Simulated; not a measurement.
# Structure of CdBr₂

CdBr₂ (space group Fm3̄m, No. 225), a = 7.011 Å. Cell and atoms were relaxed with PBE.

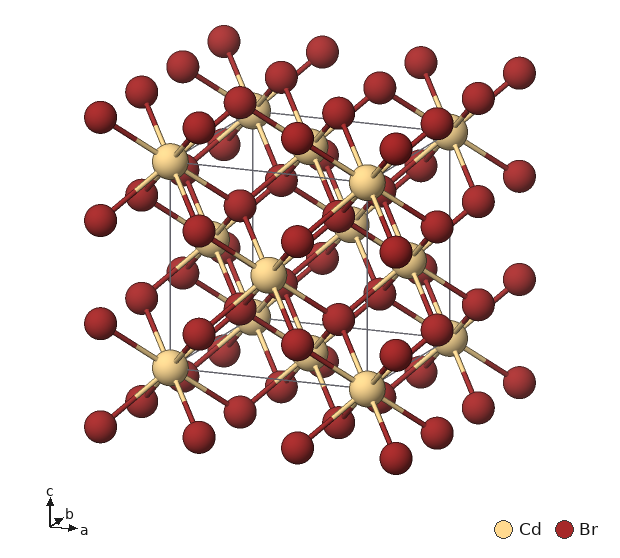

Thin lines mark the conventional cell. Atoms beyond the cell are drawn where they complete the neighbours of those inside.

**By how many Br atoms is Cd surrounded, and in which shape?** Eight Br, at the corners of a regular cube, 3.04 Å away.

**And seen from Br: to which atoms is it bound?** To four Cd.

**Which formula do these two numbers give?** Each Cd has 8 bonds to Br and each Br has 4 to Cd, so there are 8/4 = 2 Br for each Cd: CdBr₂.

The structure was constructed for the calculation and doesn't come from an experiment.

The run (cell relaxation, PBE, CdBr2, 3 atoms, k-mesh 10×10×10, cutoff 420 eV) took 8.8 s on 2 threads of Arm Neoverse V1, shared host.
